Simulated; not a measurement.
# C2H6CdOS: two torsions

A grid of calculations on C₂H₆CdOS, SMILES C[O][Cd][S]C, to see where the energy is lowest and how it rises around there.

Program: an electronic-structure code. Level of theory: RKS PBE-D4/def2-SVP. These are calculated values, not measurements.

### Step 1. Starting geometry

SMILES `C[O][Cd][S]C`, 11 atoms, charge 0, spin multiplicity 1.

Atoms are counted from 1 here; the program's logs count them from 0.

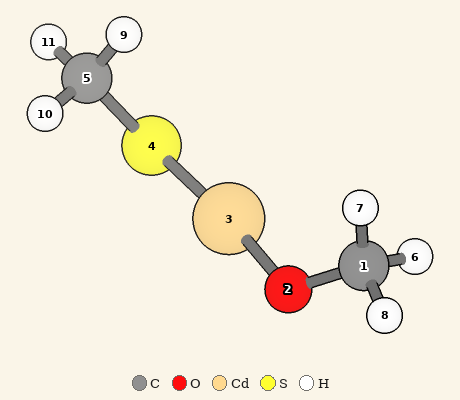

The starting geometry (carbon grey, oxygen red, cadmium orange, sulfur yellow, hydrogen white); atoms are numbered from 1 in the order of the file.

As a file:

| atom | x (Å) | y (Å) | z (Å) |
| --- | --- | --- | --- |
| C1 | -0.8042 | 2.5889 | -1.1434 |
| O2 | 0.3318 | 1.7664 | -1.2389 |
| Cd3 | 0.2780 | -0.1780 | -0.7936 |
| S4 | 0.3970 | -2.4832 | -0.3621 |
| C5 | 0.7431 | -2.5332 | 1.4476 |
| H6 | -1.6496 | 2.2844 | -1.8104 |
| H7 | -1.2224 | 2.6754 | -0.1089 |
| H8 | -0.5179 | 3.6221 | -1.4525 |
| H9 | -0.0734 | -2.0846 | 2.0450 |
| H10 | 1.7048 | -2.0511 | 1.7072 |
| H11 | 0.8128 | -3.6071 | 1.7099 |

This geometry comes from a loose relaxation at PBE in a small basis, which is not shown.

### Step 2. Geometry optimisation

input.yaml reads:

```yaml
crystal:
  periodic: [false, false, false]
  atoms:
    - { symbol: C, position_ang: [-0.804174, 2.588928, -1.143432] }
    - { symbol: O, position_ang: [0.331807, 1.766412, -1.238887] }
    - { symbol: Cd, position_ang: [0.278007, -0.177961, -0.793571] }
    - { symbol: S, position_ang: [0.396959, -2.483177, -0.362082] }
    - { symbol: C, position_ang: [0.743083, -2.533232, 1.4476] }
    - { symbol: H, position_ang: [-1.649571, 2.284355, -1.810416] }
    - { symbol: H, position_ang: [-1.222351, 2.675419, -0.108936] }
    - { symbol: H, position_ang: [-0.517926, 3.622064, -1.452465] }
    - { symbol: H, position_ang: [-0.073425, -2.084586, 2.04504] }
    - { symbol: H, position_ang: [1.70485, -2.051089, 1.70724] }
    - { symbol: H, position_ang: [0.812751, -3.607133, 1.70991] }
basis:
  gaussian: { orbitals: def2-SVP }
hamiltonian:
  xc: pbe
  dispersion: d4
output:
  forces: true
relax:
  f_tol: 0.003
  max_steps: 120
```

Command:

```console
> dft run input.yaml --threads 1 --pin off --max-ram 2560MiB --backend cpu --events-out ev --progress --plain --runs-dir out
```

Output:

```text
Warning: RAYON_NUM_THREADS=1 ignored (pool sized by the plan → 1); use --threads N
The last accepted step is kept in <dir> (removed where the run ends without a failure and the disk answers)
Engine: dft, aarch64-unknown-linux-gnu
Functional definition: PBE
  parameter kappa = 0.804
  parameter beta = 0.06672455060314922
  exchange = pbe_x(kappa = kappa, mu = beta*pi^2/3)
  correlation = pbe_c(beta = beta)
1320 factors; their error is unknown
mean field evaluation 1: about -19588.0848 eV, gradient 7.7e1 eV
mean field evaluation 2: about -19428.9128 eV, gradient 2.3e2 eV
mean field evaluation 4: about -19601.4797 eV, gradient 1.7e1 eV
mean field evaluation 8: about -19602.2950 eV, gradient 2.7e-1 eV
mean field evaluation 16: about -19602.2446 eV, gradient 2.5e-3 eV
mean field -19602.24463498 eV, -720.3692034569 hartree, gradient 8.6e-6 eV, S^2 0.000000; 0 other end points of the search recorded, 0 dependent functions left out
the calculation of the forces begins
reference -19602.24468140 eV, -720.3692051627 hartree; 31, 31 occupied and 90, 90 virtual orbitals, 1320 factors
relax step   1: F+E_penalty+E_count = -19602.46375413 eV  Δ(F+E_penalty+E_count) = +0.000e0 eV  max|allowed force component| = 2.209e-3 eV/Å  Δτ_max = 0.0000 Å  (30 SCF iters, accepted)
Total energy: -19602.46380055 eV, -720.3772576430 hartree
Atom 0 at    -0.804174     2.588928    -1.143432 Å, force    -0.000815    -0.000972     0.000144 eV/Å
Atom 1 at     0.331807     1.766412    -1.238887 Å, force     0.000490    -0.000379    -0.000713 eV/Å
Atom 2 at     0.278007    -0.177961    -0.793571 Å, force     0.000453     0.002209     0.000119 eV/Å
Atom 3 at     0.396959    -2.483177    -0.362082 Å, force    -0.000759    -0.000719    -0.001497 eV/Å
Atom 4 at     0.743083    -2.533232     1.447600 Å, force     0.000609     0.000084     0.000473 eV/Å
Atom 5 at    -1.649571     2.284355    -1.810416 Å, force    -0.000023     0.000537    -0.000156 eV/Å
Atom 6 at    -1.222351     2.675419    -0.108936 Å, force    -0.000106     0.000390     0.000450 eV/Å
Atom 7 at    -0.517926     3.622064    -1.452465 Å, force     0.000294    -0.000507    -0.000189 eV/Å
Atom 8 at    -0.073425    -2.084586     2.045040 Å, force    -0.000473    -0.000663     0.000585 eV/Å
Atom 9 at     1.704850    -2.051089     1.707240 Å, force    -0.000088    -0.000683     0.000569 eV/Å
Atom 10 at     0.812751    -3.607133     1.709910 Å, force     0.000418     0.000703     0.000215 eV/Å
Dipole moment:    -0.132842    -0.034602     0.336342 e Å
```

Run time: 3.9 s. Hardware: 1 thread of Arm Neoverse V2, shared host; peak memory 0.16 GiB.

### Step 3. Setting up the map

The axes are (1) dihedral H6–C1–O2–Cd3: 17 values from −151.0 to 29.0 °; (2) dihedral Cd3–S4–C5–H9: 17 values from −28.0 to 152.0 °.

Nothing else is relaxed (all other coordinates rigid). Energies count from the relaxed molecule at the same level. Points are written as (first, second).

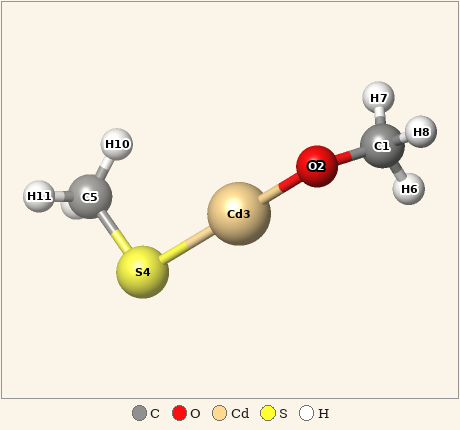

The geometry at (−49.8°, 129.5°).

Below, 3 of the grid's runs; all are launched alike.

### Step 4. Grid point (−49.8°, 129.5°)

input.yaml reads:

```yaml
crystal:
  periodic: [false, false, false]
  atoms:
    - { symbol: C, position_ang: [-0.804174, 2.588928, -1.143432] }
    - { symbol: O, position_ang: [0.331807, 1.766412, -1.238887] }
    - { symbol: Cd, position_ang: [0.218249, -0.222369, -1.12208] }
    - { symbol: S, position_ang: [0.276403, -2.569016, -1.057126] }
    - { symbol: C, position_ang: [0.407729, -2.915254, 0.748457] }
    - { symbol: H, position_ang: [-1.649571, 2.284355, -1.810416] }
    - { symbol: H, position_ang: [-1.222351, 2.675419, -0.108936] }
    - { symbol: H, position_ang: [-0.517926, 3.622064, -1.452465] }
    - { symbol: H, position_ang: [-0.343779, -3.651663, 1.091739] }
    - { symbol: H, position_ang: [0.337636, -1.996172, 1.361029] }
    - { symbol: H, position_ang: [1.413865, -3.353998, 0.897176] }
basis:
  gaussian: { orbitals: def2-SVP }
hamiltonian:
  xc: pbe
  dispersion: d4
output:
  forces: true
```

Command:

```console
> dft run input.yaml --threads 1 --pin off --max-ram 2560MiB --backend cpu --events-out ev --progress --plain --runs-dir out
```

Output:

```text
Warning: RAYON_NUM_THREADS=1 ignored (pool sized by the plan → 1); use --threads N
[... 6 set-up lines as earlier in the session ...]
1320 factors; their error is unknown
mean field evaluation 1: about -19588.0025 eV, gradient 7.7e1 eV
mean field evaluation 2: about -19430.6888 eV, gradient 2.3e2 eV
mean field evaluation 4: about -19601.3661 eV, gradient 1.7e1 eV
mean field evaluation 8: about -19602.2300 eV, gradient 2.8e-1 eV
mean field evaluation 16: about -19602.1822 eV, gradient 2.3e-3 eV
mean field -19602.18218241 eV, -720.3669083672 hartree, gradient 8.3e-6 eV, S^2 0.000000; 0 other end points of the search recorded, 0 dependent functions left out
the calculation of the forces begins
reference -19602.18222818 eV, -720.3669100493 hartree; 31, 31 occupied and 90, 90 virtual orbitals, 1320 factors
Total energy: -19602.40154991 eV, -720.3749699741 hartree
Atom 0 at    -0.804174     2.588928    -1.143432 Å, force    -0.030322    -0.004803    -0.065948 eV/Å
Atom 1 at     0.331807     1.766412    -1.238887 Å, force     0.014416    -0.006364     0.019609 eV/Å
Atom 2 at     0.218249    -0.222369    -1.122080 Å, force    -0.006838    -0.024749    -0.006001 eV/Å
Atom 3 at     0.276403    -2.569016    -1.057126 Å, force    -0.236355     0.015360    -0.130260 eV/Å
Atom 4 at     0.407729    -2.915254     0.748457 Å, force     0.504191     0.074059     0.068490 eV/Å
Atom 5 at    -1.649571     2.284355    -1.810416 Å, force    -0.005910     0.038296     0.012224 eV/Å
Atom 6 at    -1.222351     2.675419    -0.108936 Å, force     0.019623    -0.037852     0.014719 eV/Å
Atom 7 at    -0.517926     3.622064    -1.452465 Å, force    -0.000774     0.003710     0.002400 eV/Å
Atom 8 at    -0.343779    -3.651663     1.091739 Å, force    -0.159653     0.074495    -0.166001 eV/Å
Atom 9 at     0.337636    -1.996172     1.361029 Å, force    -0.071233    -0.128935     0.052573 eV/Å
Atom 10 at     1.413865    -3.353998     0.897176 Å, force    -0.027145    -0.003217     0.198194 eV/Å
Dipole moment:    -0.163574    -0.070254     0.311016 e Å
```

Wall time 4.1 s (1 thread of Arm Neoverse V2, shared host); peak memory 0.15 GiB.

That is 502 cm⁻¹ from the zero.

### Step 5. Grid point (−61.0°, 62.0°)

input.yaml reads:

```yaml
crystal:
  periodic: [false, false, false]
  atoms:
    - { symbol: C, position_ang: [-0.804174, 2.588928, -1.143432] }
    - { symbol: O, position_ang: [0.331807, 1.766412, -1.238887] }
    - { symbol: Cd, position_ang: [0.276632, -0.179206, -0.799213] }
    - { symbol: S, position_ang: [0.394151, -2.485668, -0.374036] }
    - { symbol: C, position_ang: [0.736537, -2.540951, 1.436205] }
    - { symbol: H, position_ang: [-1.649571, 2.284355, -1.810416] }
    - { symbol: H, position_ang: [-1.222351, 2.675419, -0.108936] }
    - { symbol: H, position_ang: [-0.517926, 3.622064, -1.452465] }
    - { symbol: H, position_ang: [-0.078017, -2.087706, 2.032841] }
    - { symbol: H, position_ang: [1.701074, -2.065778, 1.698407] }
    - { symbol: H, position_ang: [0.798405, -3.615716, 1.696926] }
basis:
  gaussian: { orbitals: def2-SVP }
hamiltonian:
  xc: pbe
  dispersion: d4
output:
  forces: true
```

Command:

```console
> dft run input.yaml --threads 1 --pin off --max-ram 2560MiB --backend cpu --events-out ev --progress --plain --runs-dir out
```

Output:

```text
Warning: RAYON_NUM_THREADS=1 ignored (pool sized by the plan → 1); use --threads N
[... 6 set-up lines as earlier in the session ...]
1320 factors; their error is unknown
mean field evaluation 1: about -19588.0848 eV, gradient 7.7e1 eV
mean field evaluation 2: about -19428.9219 eV, gradient 2.3e2 eV
mean field evaluation 4: about -19601.4800 eV, gradient 1.7e1 eV
mean field evaluation 8: about -19602.2950 eV, gradient 2.7e-1 eV
mean field evaluation 16: about -19602.2446 eV, gradient 2.6e-3 eV
mean field -19602.24462488 eV, -720.3692030857 hartree, gradient 8.1e-6 eV, S^2 0.000000; 0 other end points of the search recorded, 0 dependent functions left out
the calculation of the forces begins
reference -19602.24467129 eV, -720.3692047913 hartree; 31, 31 occupied and 90, 90 virtual orbitals, 1320 factors
Total energy: -19602.46379070 eV, -720.3772572811 hartree
Atom 0 at    -0.804174     2.588928    -1.143432 Å, force    -0.001086    -0.001146    -0.001085 eV/Å
Atom 1 at     0.331807     1.766412    -1.238887 Å, force     0.000244    -0.000387    -0.000454 eV/Å
Atom 2 at     0.276632    -0.179206    -0.799213 Å, force     0.001588     0.002303     0.000575 eV/Å
Atom 3 at     0.394151    -2.485668    -0.374036 Å, force    -0.000839    -0.000811    -0.001630 eV/Å
Atom 4 at     0.736537    -2.540951     1.436205 Å, force    -0.000430     0.000100     0.000661 eV/Å
Atom 5 at    -1.649571     2.284355    -1.810416 Å, force    -0.000199     0.001272    -0.000017 eV/Å
Atom 6 at    -1.222351     2.675419    -0.108936 Å, force     0.000204    -0.000224     0.000795 eV/Å
Atom 7 at    -0.517926     3.622064    -1.452465 Å, force     0.000292    -0.000491    -0.000127 eV/Å
Atom 8 at    -0.078017    -2.087706     2.032841 Å, force     0.000006    -0.001695     0.001198 eV/Å
Atom 9 at     1.701074    -2.065778     1.698407 Å, force     0.000070     0.000392    -0.000171 eV/Å
Atom 10 at     0.798405    -3.615716     1.696926 Å, force     0.000150     0.000686     0.000255 eV/Å
Dipole moment:    -0.133745    -0.035522     0.335892 e Å
```

Run time: 4 s. Hardware: 1 thread of Arm Neoverse V2, shared host; peak memory 0.15 GiB.

Energy on the map's scale: 0 cm⁻¹.

### Step 6. The run at (−72.2°, 73.2°)

input.yaml reads:

```yaml
crystal:
  periodic: [false, false, false]
  atoms:
    - { symbol: C, position_ang: [-0.804174, 2.588928, -1.143432] }
    - { symbol: O, position_ang: [0.331807, 1.766412, -1.238887] }
    - { symbol: Cd, position_ang: [0.370176, -0.085198, -0.496018] }
    - { symbol: S, position_ang: [0.586507, -2.294671, 0.269349] }
    - { symbol: C, position_ang: [1.132575, -2.061058, 2.014195] }
    - { symbol: H, position_ang: [-1.649571, 2.284355, -1.810416] }
    - { symbol: H, position_ang: [-1.222351, 2.675419, -0.108936] }
    - { symbol: H, position_ang: [-0.517926, 3.622064, -1.452465] }
    - { symbol: H, position_ang: [0.313202, -1.705717, 2.66785] }
    - { symbol: H, position_ang: [2.000061, -1.37887, 2.097612] }
    - { symbol: H, position_ang: [1.445642, -3.063247, 2.367083] }
basis:
  gaussian: { orbitals: def2-SVP }
hamiltonian:
  xc: pbe
  dispersion: d4
output:
  forces: true
```

Command:

```console
> dft run input.yaml --threads 1 --pin off --max-ram 2560MiB --backend cpu --events-out ev --progress --plain --runs-dir out
```

Output:

```text
Warning: RAYON_NUM_THREADS=1 ignored (pool sized by the plan → 1); use --threads N
[... 6 set-up lines as earlier in the session ...]
1320 factors; their error is unknown
mean field evaluation 1: about -19588.0778 eV, gradient 7.7e1 eV
mean field evaluation 2: about -19428.7537 eV, gradient 2.3e2 eV
mean field evaluation 4: about -19601.4654 eV, gradient 1.7e1 eV
mean field evaluation 8: about -19602.2883 eV, gradient 2.7e-1 eV
mean field evaluation 16: about -19602.2384 eV, gradient 2.1e-3 eV
mean field -19602.23836184 eV, -720.3689729234 hartree, gradient 7.2e-5 eV, S^2 0.000000; 0 other end points of the search recorded, 0 dependent functions left out
the calculation of the forces begins
reference -19602.23840815 eV, -720.3689746252 hartree; 31, 31 occupied and 90, 90 virtual orbitals, 1320 factors
Total energy: -19602.45752945 eV, -720.3770271842 hartree
Atom 0 at    -0.804174     2.588928    -1.143432 Å, force     0.016355     0.023367     0.063323 eV/Å
Atom 1 at     0.331807     1.766412    -1.238887 Å, force     0.006698    -0.013166    -0.010480 eV/Å
Atom 2 at     0.370176    -0.085198    -0.496018 Å, force    -0.033405    -0.009690    -0.029023 eV/Å
Atom 3 at     0.586507    -2.294671     0.269349 Å, force    -0.003070     0.012921    -0.002645 eV/Å
Atom 4 at     1.132575    -2.061058     2.014195 Å, force     0.034299    -0.011443    -0.001811 eV/Å
Atom 5 at    -1.649571     2.284355    -1.810416 Å, force     0.012082    -0.041270    -0.004638 eV/Å
Atom 6 at    -1.222351     2.675419    -0.108936 Å, force    -0.017105     0.030641    -0.021262 eV/Å
Atom 7 at    -0.517926     3.622064    -1.452465 Å, force    -0.005815     0.004706    -0.003090 eV/Å
Atom 8 at     0.313202    -1.705717     2.667850 Å, force    -0.019160     0.025463    -0.020166 eV/Å
Atom 9 at     2.000061    -1.378870     2.097612 Å, force    -0.000357    -0.026376     0.024509 eV/Å
Atom 10 at     1.445642    -3.063247     2.367083 Å, force     0.009478     0.004845     0.005284 eV/Å
Dipole moment:    -0.087638     0.018322     0.355280 e Å
```

Run time: 4.4 s. Hardware: 1 thread of Arm Neoverse V2, shared host; peak memory 0.15 GiB.

On the map this point reads 51 cm⁻¹.

### Step 7. The map

289 points were computed. Energies in cm⁻¹, from the relaxed molecule at the same level; the table lists every other line.

| dihedral Cd3–S4–C5–H9 (°) ↓, dihedral H6–C1–O2–Cd3 (°) → | −151.0 | −128.5 | −106.0 | −83.5 | −61.0 | −38.5 | −16.0 | 6.5 | 29.0 |
| --- | --- | --- | --- | --- | --- | --- | --- | --- | --- |
| 152.0 | 932 | 917 | 778 | 575 | 478 | 575 | 778 | 919 | 935 |
| 129.5 | 931 | 916 | 779 | 577 | 478 | 572 | 774 | 917 | 936 |
| 107.0 | 778 | 760 | 623 | 424 | 327 | 419 | 619 | 761 | 781 |
| 84.5 | 552 | 533 | 395 | 197 | 103 | 197 | 395 | 534 | 553 |
| 62.0 | 451 | 433 | 293 | 94 | 0 | 96 | 296 | 434 | 451 |
| 39.5 | 567 | 552 | 412 | 210 | 113 | 210 | 413 | 552 | 568 |
| 17.0 | 794 | 780 | 642 | 438 | 339 | 434 | 638 | 780 | 797 |
| −5.5 | 938 | 922 | 783 | 581 | 483 | 578 | 780 | 921 | 939 |
| −28.0 | 929 | 910 | 770 | 570 | 476 | 572 | 772 | 910 | 928 |

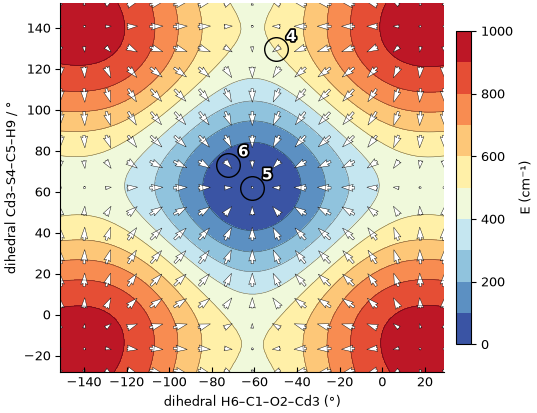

The map; numbers mark the steps of this session that print a point's run. The picture shows filled contours, arrows along the force (downhill), longer where it is stronger. Between grid points the surface is interpolated.

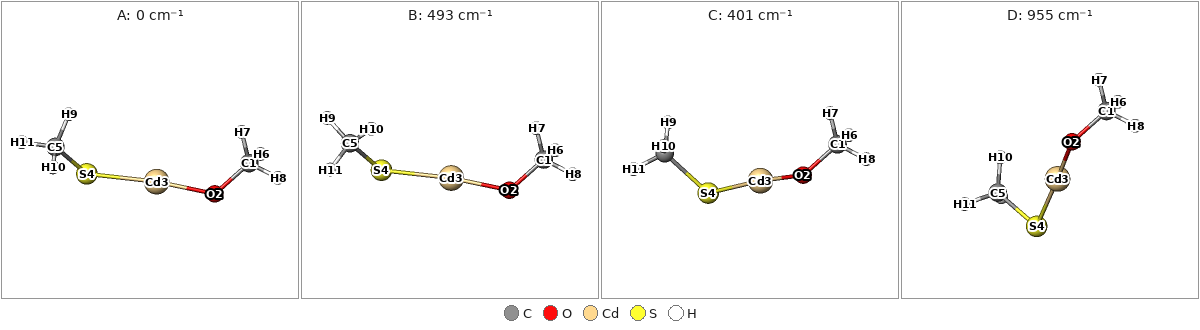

Structures on the grid, at one scale: A at (−61.0°, 62.0°); B at (−61.0°, 140.8°); C at (−27.2°, 95.8°); D at (17.8°, 140.8°).

The largest force on an atom (eV/Å) at each point:

```csv
"dihedral Cd3–S4–C5–H9 (°) ↓, dihedral H6–C1–O2–Cd3 (°) →",−151.0,−128.5,−106.0,−83.5,−61.0,−38.5,−16.0,6.5,29.0
152.0,0.76,0.73,0.73,0.73,0.73,0.73,0.74,0.74,0.77
129.5,0.77,0.57,0.52,0.52,0.52,0.51,0.51,0.56,0.77
107.0,0.77,0.57,0.34,0.28,0.28,0.27,0.34,0.56,0.77
84.5,0.77,0.57,0.34,0.15,0.09,0.15,0.34,0.56,0.77
62.0,0.76,0.56,0.34,0.15,0.00,0.15,0.34,0.56,0.76
39.5,0.76,0.56,0.34,0.15,0.10,0.15,0.34,0.56,0.76
17.0,0.77,0.56,0.34,0.29,0.29,0.29,0.34,0.56,0.77
−5.5,0.77,0.57,0.53,0.53,0.53,0.54,0.54,0.56,0.77
−28.0,0.77,0.75,0.74,0.74,0.75,0.75,0.75,0.75,0.77
```

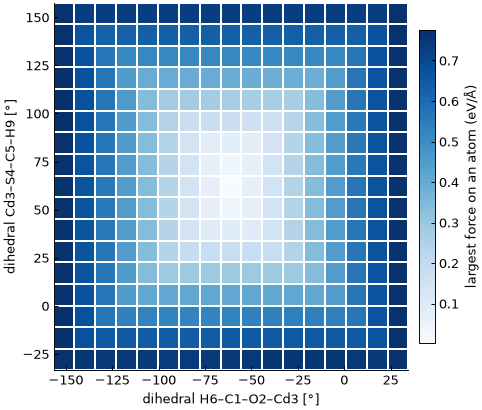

The largest force on an atom over the grid. The picture shows one coloured cell a grid point.

### Step 8. Summary of results

| quantity | value |
| --- | --- |
| lowest point | (−61.0°, 62.0°), 0 cm⁻¹ |
| highest computed point | (17.8°, 140.8°), 955 cm⁻¹ above the lowest |
| largest force on an atom (eV/Å) | 0.00 at (−61.0°, 62.0°) to 0.77 at (−151.0°, 107.0°); 0.00 at the lowest point |
| time for the whole task | 22 min on 1 thread, shared host |

**Reading.** The lowest computed point is at (−61.0°, 62.0°), 0 cm⁻¹ from the relaxed molecule at the same level. No other kind of well shows on this grid. The highest computed point, (17.8°, 140.8°), lies 955 cm⁻¹ above the lowest. Round the minimum the two coordinates are nearly uncoupled.
